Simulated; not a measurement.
**Molecular dynamics of AlHClF (part 1 of 3)**

System: AlHClF.
Method: RKS PBE-D4/def2-SVP.

It belongs to a series of runs on one base structure; here: dynamics from the highest image of the converged band.

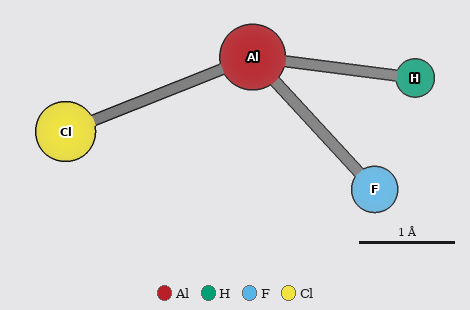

The starting structure (ball-and-stick view, seen on its broad side). Sticks mark near contacts. Bond lengths as drawn: Al–Cl 2.13 Å, Al–F 1.90 Å and Al–H 1.73 Å.

## Input file
```yaml
crystal:
  periodic: [false, false, false]
  atoms:
    - { symbol: Al, position_ang: [-0.293284, 0.0, 0.497095] }
    - { symbol: H, position_ang: [1.248888, 0.0, 1.289312] }
    - { symbol: F, position_ang: [1.558442, 0.0, 0.078823] }
    - { symbol: Cl, position_ang: [-1.482146, 0.0, -1.269331] }
basis:
  gaussian: { orbitals: def2-SVP }
hamiltonian:
  xc: pbe
  dispersion: d4
md:
  timestep: 0.5
  n_steps: 200
  ensemble: nve
  temperature: 100.0
  initial_velocities: maxwell_boltzmann
  seed: 9473
```

Launch command:
```bash
dft run input.yaml --threads 1 --pin off --max-ram 2048MiB --backend cpu --events-out ev --progress --plain --runs-dir out
```

## What the program printed
```
Engine: dft, x86_64-unknown-linux-gnu
Functional definition: PBE
  parameter kappa = 0.804
  parameter beta = 0.06672455060314922
  exchange = pbe_x(kappa = kappa, mu = beta*pi^2/3)
  correlation = pbe_c(beta = beta)
594 factors; their error is unknown
mean field evaluation 1: about -21831.4578 eV, gradient 3.5e1 eV
mean field evaluation 2: about -21800.3955 eV, gradient 1.3e2 eV
mean field evaluation 4: about -21833.7247 eV, gradient 7.4e0 eV
mean field evaluation 8: about -21833.8651 eV, gradient 1.5e-1 eV
mean field evaluation 16: about -21833.8271 eV, gradient 6.1e-5 eV
mean field -21833.82710859 eV, -802.3783467412 hartree, gradient 6.1e-5 eV, S^2 0.000000; 0 other end points of the search recorded, 0 dependent functions left out
the calculation of the forces begins
reference -21833.82714232 eV, -802.3783479806 hartree; 20, 20 occupied and 35, 35 virtual orbitals, 594 factors
md step     0: t =     0.00 fs  T =   100.0 K  F+E_penalty+E_count = -21833.88818046 eV  E_kin = 0.025852 eV  conserved = -21833.86232846 eV  (27 SCF iters)
these checks for a lower state are left out or cut short: starts, cluster_reference, orbital_swaps, neighbouring_geometries, increment
594 factors; their error is unknown
mean field -21833.82678751 eV, -802.3783349415 hartree, gradient 2.3e-5 eV, S^2 0.000000; 0 other end points of the search recorded, 0 dependent functions left out
the calculation of the forces begins
reference -21833.82682125 eV, -802.3783361815 hartree; 20, 20 occupied and 35, 35 virtual orbitals, 594 factors
md step     1: t =     0.50 fs  T =    99.5 K  F+E_penalty+E_count = -21833.88804354 eV  E_kin = 0.025716 eV  conserved = -21833.86232774 eV  (29 SCF iters)
[... from here on the SCF iterations and repeated set-up lines of each step are left out, up to the last step ...]
md step     2: t =     1.00 fs  T =    97.9 K  F+E_penalty+E_count = -21833.88764279 eV  E_kin = 0.025317 eV  conserved = -21833.86232579 eV  (29 SCF iters)
md step     3: t =     1.50 fs  T =    95.5 K  F+E_penalty+E_count = -21833.88700902 eV  E_kin = 0.024686 eV  conserved = -21833.86232282 eV  (29 SCF iters)
md step     4: t =     2.00 fs  T =    92.3 K  F+E_penalty+E_count = -21833.88618948 eV  E_kin = 0.023870 eV  conserved = -21833.86231900 eV  (30 SCF iters)
md step     5: t =     2.50 fs  T =    88.7 K  F+E_penalty+E_count = -21833.88524399 eV  E_kin = 0.022929 eV  conserved = -21833.86231481 eV  (29 SCF iters)
md step     6: t =     3.00 fs  T =    84.8 K  F+E_penalty+E_count = -21833.88423956 eV  E_kin = 0.021929 eV  conserved = -21833.86231048 eV  (29 SCF iters)
md step     7: t =     3.50 fs  T =    81.0 K  F+E_penalty+E_count = -21833.88324570 eV  E_kin = 0.020939 eV  conserved = -21833.86230630 eV  (29 SCF iters)
md step     8: t =     4.00 fs  T =    77.5 K  F+E_penalty+E_count = -21833.88232947 eV  E_kin = 0.020027 eV  conserved = -21833.86230257 eV  (29 SCF iters)
md step     9: t =     4.50 fs  T =    74.5 K  F+E_penalty+E_count = -21833.88155102 eV  E_kin = 0.019252 eV  conserved = -21833.86229949 eV  (29 SCF iters)
md step    10: t =     5.00 fs  T =    72.2 K  F+E_penalty+E_count = -21833.88095996 eV  E_kin = 0.018663 eV  conserved = -21833.86229723 eV  (28 SCF iters)
md step    11: t =     5.50 fs  T =    70.8 K  F+E_penalty+E_count = -21833.88059270 eV  E_kin = 0.018297 eV  conserved = -21833.86229590 eV  (28 SCF iters)
md step    12: t =     6.00 fs  T =    70.3 K  F+E_penalty+E_count = -21833.88047089 eV  E_kin = 0.018175 eV  conserved = -21833.86229552 eV  (28 SCF iters)
md step    13: t =     6.50 fs  T =    70.8 K  F+E_penalty+E_count = -21833.88060110 eV  E_kin = 0.018305 eV  conserved = -21833.86229604 eV  (29 SCF iters)
md step    14: t =     7.00 fs  T =    72.3 K  F+E_penalty+E_count = -21833.88097579 eV  E_kin = 0.018678 eV  conserved = -21833.86229731 eV  (29 SCF iters)
md step    15: t =     7.50 fs  T =    74.6 K  F+E_penalty+E_count = -21833.88157548 eV  E_kin = 0.019276 eV  conserved = -21833.86229916 eV  (29 SCF iters)
md step    16: t =     8.00 fs  T =    77.6 K  F+E_penalty+E_count = -21833.88237202 eV  E_kin = 0.020071 eV  conserved = -21833.86230133 eV  (28 SCF iters)
md step    17: t =     8.50 fs  T =    81.3 K  F+E_penalty+E_count = -21833.88333284 eV  E_kin = 0.021029 eV  conserved = -21833.86230352 eV  (28 SCF iters)
md step    18: t =     9.00 fs  T =    85.6 K  F+E_penalty+E_count = -21833.88442586 eV  E_kin = 0.022120 eV  conserved = -21833.86230544 eV  (25 SCF iters)
md step    19: t =     9.50 fs  T =    90.2 K  F+E_penalty+E_count = -21833.88562462 eV  E_kin = 0.023318 eV  conserved = -21833.86230672 eV  (29 SCF iters)
md step    20: t =    10.00 fs  T =    95.2 K  F+E_penalty+E_count = -21833.88691376 eV  E_kin = 0.024607 eV  conserved = -21833.86230720 eV  (28 SCF iters)
md step    21: t =    10.50 fs  T =   100.5 K  F+E_penalty+E_count = -21833.88829328 eV  E_kin = 0.025987 eV  conserved = -21833.86230664 eV  (28 SCF iters)
md step    22: t =    11.00 fs  T =   106.3 K  F+E_penalty+E_count = -21833.88978193 eV  E_kin = 0.027477 eV  conserved = -21833.86230449 eV  (28 SCF iters)
md step    23: t =    11.50 fs  T =   112.6 K  F+E_penalty+E_count = -21833.89142123 eV  E_kin = 0.029120 eV  conserved = -21833.86230162 eV  (28 SCF iters)
md step    24: t =    12.00 fs  T =   119.8 K  F+E_penalty+E_count = -21833.89327329 eV  E_kin = 0.030976 eV  conserved = -21833.86229771 eV  (29 SCF iters)
md step    25: t =    12.50 fs  T =   128.1 K  F+E_penalty+E_count = -21833.89542093 eV  E_kin = 0.033128 eV  conserved = -21833.86229303 eV  (28 SCF iters)
md step    26: t =    13.00 fs  T =   138.0 K  F+E_penalty+E_count = -21833.89796381 eV  E_kin = 0.035676 eV  conserved = -21833.86228789 eV  (28 SCF iters)
md step    27: t =    13.50 fs  T =   149.8 K  F+E_penalty+E_count = -21833.90101348 eV  E_kin = 0.038731 eV  conserved = -21833.86228268 eV  (29 SCF iters)
md step    28: t =    14.00 fs  T =   164.0 K  F+E_penalty+E_count = -21833.90468733 eV  E_kin = 0.042410 eV  conserved = -21833.86227776 eV  (28 SCF iters)
md step    29: t =    14.50 fs  T =   181.1 K  F+E_penalty+E_count = -21833.90910224 eV  E_kin = 0.046829 eV  conserved = -21833.86227345 eV  (28 SCF iters)
md step    30: t =    15.00 fs  T =   201.5 K  F+E_penalty+E_count = -21833.91436855 eV  E_kin = 0.052099 eV  conserved = -21833.86227002 eV  (29 SCF iters)
md step    31: t =    15.50 fs  T =   225.6 K  F+E_penalty+E_count = -21833.92058452 eV  E_kin = 0.058317 eV  conserved = -21833.86226765 eV  (28 SCF iters)
md step    32: t =    16.00 fs  T =   253.6 K  F+E_penalty+E_count = -21833.92783088 eV  E_kin = 0.065564 eV  conserved = -21833.86226660 eV  (28 SCF iters)
md step    33: t =    16.50 fs  T =   285.8 K  F+E_penalty+E_count = -21833.93616442 eV  E_kin = 0.073897 eV  conserved = -21833.86226724 eV  (28 SCF iters)
md step    34: t =    17.00 fs  T =   322.4 K  F+E_penalty+E_count = -21833.94560953 eV  E_kin = 0.083339 eV  conserved = -21833.86227010 eV  (28 SCF iters)
md step    35: t =    17.50 fs  T =   363.1 K  F+E_penalty+E_count = -21833.95614741 eV  E_kin = 0.093872 eV  conserved = -21833.86227583 eV  (29 SCF iters)
md step    36: t =    18.00 fs  T =   407.8 K  F+E_penalty+E_count = -21833.96770457 eV  E_kin = 0.105420 eV  conserved = -21833.86228502 eV  (25 SCF iters)
md step    37: t =    18.50 fs  T =   455.9 K  F+E_penalty+E_count = -21833.98014400 eV  E_kin = 0.117846 eV  conserved = -21833.86229766 eV  (29 SCF iters)
md step    38: t =    19.00 fs  T =   506.5 K  F+E_penalty+E_count = -21833.99326449 eV  E_kin = 0.130951 eV  conserved = -21833.86231331 eV  (29 SCF iters)
md step    39: t =    19.50 fs  T =   558.9 K  F+E_penalty+E_count = -21834.00681121 eV  E_kin = 0.144481 eV  conserved = -21833.86233057 eV  (28 SCF iters)
md step    40: t =    20.00 fs  T =   611.8 K  F+E_penalty+E_count = -21834.02050135 eV  E_kin = 0.158154 eV  conserved = -21833.86234726 eV  (28 SCF iters)
md step    41: t =    20.50 fs  T =   664.2 K  F+E_penalty+E_count = -21834.03406260 eV  E_kin = 0.171700 eV  conserved = -21833.86236217 eV  (28 SCF iters, 3 dispersion substeps)
md step    42: t =    21.00 fs  T =   715.3 K  F+E_penalty+E_count = -21834.04728048 eV  E_kin = 0.184909 eV  conserved = -21833.86237108 eV  (28 SCF iters, 3 dispersion substeps)
md step    43: t =    21.50 fs  T =   764.6 K  F+E_penalty+E_count = -21834.06003890 eV  E_kin = 0.197667 eV  conserved = -21833.86237216 eV  (28 SCF iters, 3 dispersion substeps)
md step    44: t =    22.00 fs  T =   812.2 K  F+E_penalty+E_count = -21834.07234496 eV  E_kin = 0.209979 eV  conserved = -21833.86236580 eV  (28 SCF iters, 3 dispersion substeps)
md step    45: t =    22.50 fs  T =   858.6 K  F+E_penalty+E_count = -21834.08432382 eV  E_kin = 0.221970 eV  conserved = -21833.86235396 eV  (28 SCF iters, 3 dispersion substeps)
md step    46: t =    23.00 fs  T =   904.5 K  F+E_penalty+E_count = -21834.09618346 eV  E_kin = 0.233843 eV  conserved = -21833.86234022 eV  (28 SCF iters, 3 dispersion substeps)
md step    47: t =    23.50 fs  T =   950.9 K  F+E_penalty+E_count = -21834.10815392 eV  E_kin = 0.245825 eV  conserved = -21833.86232929 eV  (27 SCF iters, 3 dispersion substeps)
md step    48: t =    24.00 fs  T =   998.3 K  F+E_penalty+E_count = -21834.12041371 eV  E_kin = 0.258088 eV  conserved = -21833.86232532 eV  (27 SCF iters, 3 dispersion substeps)
md step    49: t =    24.50 fs  T =  1047.1 K  F+E_penalty+E_count = -21834.13302306 eV  E_kin = 0.270692 eV  conserved = -21833.86233115 eV  (27 SCF iters, 3 dispersion substeps)
md step    50: t =    25.00 fs  T =  1096.8 K  F+E_penalty+E_count = -21834.14588161 eV  E_kin = 0.283535 eV  conserved = -21833.86234692 eV  (27 SCF iters, 3 dispersion substeps)
md step    51: t =    25.50 fs  T =  1146.4 K  F+E_penalty+E_count = -21834.15872892 eV  E_kin = 0.296360 eV  conserved = -21833.86236933 eV  (27 SCF iters, 3 dispersion substeps)
md step    52: t =    26.00 fs  T =  1194.5 K  F+E_penalty+E_count = -21834.17119918 eV  E_kin = 0.308808 eV  conserved = -21833.86239160 eV  (27 SCF iters, 3 dispersion substeps)
md step    53: t =    26.50 fs  T =  1239.8 K  F+E_penalty+E_count = -21834.18292764 eV  E_kin = 0.320522 eV  conserved = -21833.86240524 eV  (27 SCF iters, 3 dispersion substeps)
md step    54: t =    27.00 fs  T =  1281.4 K  F+E_penalty+E_count = -21834.19368280 eV  E_kin = 0.331280 eV  conserved = -21833.86240307 eV  (27 SCF iters, 3 dispersion substeps)
md step    55: t =    27.50 fs  T =  1319.4 K  F+E_penalty+E_count = -21834.20347388 eV  E_kin = 0.341090 eV  conserved = -21833.86238360 eV  (25 SCF iters, 3 dispersion substeps)
md step    56: t =    28.00 fs  T =  1354.7 K  F+E_penalty+E_count = -21834.21257119 eV  E_kin = 0.350218 eV  conserved = -21833.86235369 eV  (27 SCF iters, 3 dispersion substeps)
md step    57: t =    28.50 fs  T =  1389.0 K  F+E_penalty+E_count = -21834.22140225 eV  E_kin = 0.359075 eV  conserved = -21833.86232684 eV  (27 SCF iters, 3 dispersion substeps)
md step    58: t =    29.00 fs  T =  1423.6 K  F+E_penalty+E_count = -21834.23035031 eV  E_kin = 0.368034 eV  conserved = -21833.86231671 eV  (27 SCF iters, 3 dispersion substeps)
md step    59: t =    29.50 fs  T =  1459.2 K  F+E_penalty+E_count = -21834.23955320 eV  E_kin = 0.377224 eV  conserved = -21833.86232931 eV  (27 SCF iters, 3 dispersion substeps)
md step    60: t =    30.00 fs  T =  1494.9 K  F+E_penalty+E_count = -21834.24881975 eV  E_kin = 0.386461 eV  conserved = -21833.86235836 eV  (27 SCF iters, 3 dispersion substeps)
md step    61: t =    30.50 fs  T =  1529.2 K  F+E_penalty+E_count = -21834.25772423 eV  E_kin = 0.395335 eV  conserved = -21833.86238904 eV  (27 SCF iters, 3 dispersion substeps)
md step    62: t =    31.00 fs  T =  1560.5 K  F+E_penalty+E_count = -21834.26582886 eV  E_kin = 0.403423 eV  conserved = -21833.86240603 eV  (27 SCF iters, 3 dispersion substeps)
md step    63: t =    31.50 fs  T =  1587.9 K  F+E_penalty+E_count = -21834.27291229 eV  E_kin = 0.410511 eV  conserved = -21833.86240142 eV  (27 SCF iters, 3 dispersion substeps)
md step    64: t =    32.00 fs  T =  1611.9 K  F+E_penalty+E_count = -21834.27908634 eV  E_kin = 0.416709 eV  conserved = -21833.86237745 eV  (27 SCF iters, 3 dispersion substeps)
md step    65: t =    32.50 fs  T =  1634.0 K  F+E_penalty+E_count = -21834.28475596 eV  E_kin = 0.422411 eV  conserved = -21833.86234500 eV  (27 SCF iters, 3 dispersion substeps)
md step    66: t =    33.00 fs  T =  1656.1 K  F+E_penalty+E_count = -21834.29045184 eV  E_kin = 0.428134 eV  conserved = -21833.86231741 eV  (27 SCF iters, 3 dispersion substeps)
md step    67: t =    33.50 fs  T =  1680.0 K  F+E_penalty+E_count = -21834.29661730 eV  E_kin = 0.434311 eV  conserved = -21833.86230613 eV  (27 SCF iters, 3 dispersion substeps)
md step    68: t =    34.00 fs  T =  1706.3 K  F+E_penalty+E_count = -21834.30342830 eV  E_kin = 0.441112 eV  conserved = -21833.86231641 eV  (27 SCF iters, 3 dispersion substeps)
md step    69: t =    34.50 fs  T =  1734.4 K  F+E_penalty+E_count = -21834.31071155 eV  E_kin = 0.448366 eV  conserved = -21833.86234539 eV  (27 SCF iters, 3 dispersion substeps)
md step    70: t =    35.00 fs  T =  1762.4 K  F+E_penalty+E_count = -21834.31799266 eV  E_kin = 0.455610 eV  conserved = -21833.86238245 eV  (27 SCF iters, 3 dispersion substeps)
md step    71: t =    35.50 fs  T =  1788.1 K  F+E_penalty+E_count = -21834.32466929 eV  E_kin = 0.462258 eV  conserved = -21833.86241168 eV  (27 SCF iters, 3 dispersion substeps)
md step    72: t =    36.00 fs  T =  1809.7 K  F+E_penalty+E_count = -21834.33026119 eV  E_kin = 0.467843 eV  conserved = -21833.86241841 eV  (27 SCF iters, 3 dispersion substeps)
md step    73: t =    36.50 fs  T =  1826.7 K  F+E_penalty+E_count = -21834.33463881 eV  E_kin = 0.472242 eV  conserved = -21833.86239674 eV  (27 SCF iters, 3 dispersion substeps)
md step    74: t =    37.00 fs  T =  1840.3 K  F+E_penalty+E_count = -21834.33811176 eV  E_kin = 0.475757 eV  conserved = -21833.86235495 eV  (25 SCF iters, 3 dispersion substeps)
md step    75: t =    37.50 fs  T =  1852.8 K  F+E_penalty+E_count = -21834.34129782 eV  E_kin = 0.478984 eV  conserved = -21833.86231392 eV  (27 SCF iters, 3 dispersion substeps)
md step    76: t =    38.00 fs  T =  1866.4 K  F+E_penalty+E_count = -21834.34480444 eV  E_kin = 0.482508 eV  conserved = -21833.86229612 eV  (27 SCF iters, 3 dispersion substeps)
md step    77: t =    38.50 fs  T =  1882.2 K  F+E_penalty+E_count = -21834.34888937 eV  E_kin = 0.486578 eV  conserved = -21833.86231171 eV  (27 SCF iters, 3 dispersion substeps)
md step    78: t =    39.00 fs  T =  1899.1 K  F+E_penalty+E_count = -21834.35330867 eV  E_kin = 0.490957 eV  conserved = -21833.86235157 eV  (27 SCF iters, 3 dispersion substeps)
md step    79: t =    39.50 fs  T =  1915.0 K  F+E_penalty+E_count = -21834.35745461 eV  E_kin = 0.495062 eV  conserved = -21833.86239306 eV  (27 SCF iters, 3 dispersion substeps)
md step    80: t =    40.00 fs  T =  1927.4 K  F+E_penalty+E_count = -21834.36069650 eV  E_kin = 0.498282 eV  conserved = -21833.86241422 eV  (27 SCF iters, 3 dispersion substeps)
md step    81: t =    40.50 fs  T =  1935.3 K  F+E_penalty+E_count = -21834.36271483 eV  E_kin = 0.500309 eV  conserved = -21833.86240564 eV  (27 SCF iters, 3 dispersion substeps)
md step    82: t =    41.00 fs  T =  1939.0 K  F+E_penalty+E_count = -21834.36364819 eV  E_kin = 0.501275 eV  conserved = -21833.86237331 eV  (27 SCF iters, 3 dispersion substeps)
md step    83: t =    41.50 fs  T =  1940.5 K  F+E_penalty+E_count = -21834.36400362 eV  E_kin = 0.501670 eV  conserved = -21833.86233350 eV  (27 SCF iters, 3 dispersion substeps)
md step    84: t =    42.00 fs  T =  1942.2 K  F+E_penalty+E_count = -21834.36440490 eV  E_kin = 0.502101 eV  conserved = -21833.86230433 eV  (27 SCF iters, 3 dispersion substeps)
md step    85: t =    42.50 fs  T =  1945.7 K  F+E_penalty+E_count = -21834.36530823 eV  E_kin = 0.503010 eV  conserved = -21833.86229849 eV  (27 SCF iters, 3 dispersion substeps)
md step    86: t =    43.00 fs  T =  1951.4 K  F+E_penalty+E_count = -21834.36680219 eV  E_kin = 0.504483 eV  conserved = -21833.86231885 eV  (27 SCF iters, 3 dispersion substeps)
md step    87: t =    43.50 fs  T =  1958.1 K  F+E_penalty+E_count = -21834.36856412 eV  E_kin = 0.506207 eV  conserved = -21833.86235723 eV  (27 SCF iters, 3 dispersion substeps)
md step    88: t =    44.00 fs  T =  1963.5 K  F+E_penalty+E_count = -21834.36999180 eV  E_kin = 0.507595 eV  conserved = -21833.86239672 eV  (26 SCF iters, 3 dispersion substeps)
md step    89: t =    44.50 fs  T =  1965.2 K  F+E_penalty+E_count = -21834.37047100 eV  E_kin = 0.508053 eV  conserved = -21833.86241778 eV  (26 SCF iters, 3 dispersion substeps)
md step    90: t =    45.00 fs  T =  1962.2 K  F+E_penalty+E_count = -21834.36967951 eV  E_kin = 0.507272 eV  conserved = -21833.86240746 eV  (26 SCF iters, 3 dispersion substeps)
md step    91: t =    45.50 fs  T =  1955.0 K  F+E_penalty+E_count = -21834.36778344 eV  E_kin = 0.505416 eV  conserved = -21833.86236784 eV  (26 SCF iters, 3 dispersion substeps)
md step    92: t =    46.00 fs  T =  1946.0 K  F+E_penalty+E_count = -21834.36539668 eV  E_kin = 0.503078 eV  conserved = -21833.86231847 eV  (26 SCF iters, 3 dispersion substeps)
md step    93: t =    46.50 fs  T =  1937.9 K  F+E_penalty+E_count = -21834.36327903 eV  E_kin = 0.500993 eV  conserved = -21833.86228647 eV  (25 SCF iters, 3 dispersion substeps)
md step    94: t =    47.00 fs  T =  1932.7 K  F+E_penalty+E_count = -21834.36191979 eV  E_kin = 0.499629 eV  conserved = -21833.86229048 eV  (26 SCF iters, 3 dispersion substeps)
md step    95: t =    47.50 fs  T =  1929.9 K  F+E_penalty+E_count = -21834.36125741 eV  E_kin = 0.498930 eV  conserved = -21833.86232746 eV  (26 SCF iters, 3 dispersion substeps)
md step    96: t =    48.00 fs  T =  1927.7 K  F+E_penalty+E_count = -21834.36072466 eV  E_kin = 0.498350 eV  conserved = -21833.86237501 eV  (27 SCF iters, 3 dispersion substeps)
md step    97: t =    48.50 fs  T =  1923.2 K  F+E_penalty+E_count = -21834.35958895 eV  E_kin = 0.497183 eV  conserved = -21833.86240600 eV  (27 SCF iters, 3 dispersion substeps)
md step    98: t =    49.00 fs  T =  1914.6 K  F+E_penalty+E_count = -21834.35736719 eV  E_kin = 0.494962 eV  conserved = -21833.86240470 eV  (27 SCF iters, 3 dispersion substeps)
md step    99: t =    49.50 fs  T =  1902.0 K  F+E_penalty+E_count = -21834.35407097 eV  E_kin = 0.491697 eV  conserved = -21833.86237363 eV  (27 SCF iters, 3 dispersion substeps)
md step   100: t =    50.00 fs  T =  1887.1 K  F+E_penalty+E_count = -21834.35017460 eV  E_kin = 0.487845 eV  conserved = -21833.86232931 eV  (27 SCF iters, 3 dispersion substeps)
md step   101: t =    50.50 fs  T =  1872.5 K  F+E_penalty+E_count = -21834.34636341 eV  E_kin = 0.484071 eV  conserved = -21833.86229246 eV  (26 SCF iters, 3 dispersion substeps)
md step   102: t =    51.00 fs  T =  1860.3 K  F+E_penalty+E_count = -21834.34320895 eV  E_kin = 0.480930 eV  conserved = -21833.86227928 eV  (26 SCF iters, 3 dispersion substeps)
md step   103: t =    51.50 fs  T =  1851.4 K  F+E_penalty+E_count = -21834.34091550 eV  E_kin = 0.478620 eV  conserved = -21833.86229525 eV  (26 SCF iters, 3 dispersion substeps)
md step   104: t =    52.00 fs  T =  1844.7 K  F+E_penalty+E_count = -21834.33923398 eV  E_kin = 0.476901 eV  conserved = -21833.86233317 eV  (26 SCF iters, 3 dispersion substeps)
md step   105: t =    52.50 fs  T =  1838.2 K  F+E_penalty+E_count = -21834.33757484 eV  E_kin = 0.475199 eV  conserved = -21833.86237576 eV  (27 SCF iters, 3 dispersion substeps)
md step   106: t =    53.00 fs  T =  1829.2 K  F+E_penalty+E_count = -21834.33528237 eV  E_kin = 0.472881 eV  conserved = -21833.86240156 eV  (27 SCF iters, 3 dispersion substeps)
md step   107: t =    53.50 fs  T =  1816.4 K  F+E_penalty+E_count = -21834.33196805 eV  E_kin = 0.469573 eV  conserved = -21833.86239503 eV  (27 SCF iters, 3 dispersion substeps)
md step   108: t =    54.00 fs  T =  1800.2 K  F+E_penalty+E_count = -21834.32774591 eV  E_kin = 0.465390 eV  conserved = -21833.86235638 eV  (27 SCF iters, 3 dispersion substeps)
```

Run time: the PBE-D4/def2-SVP dynamics run behind this (4 atoms in its input) took 99 s (wall time) on one thread of Intel Xeon 6975P-C (Granite Rapids), with a peak memory of 0.12 GiB. The host was shared with other jobs. The program was a development build.
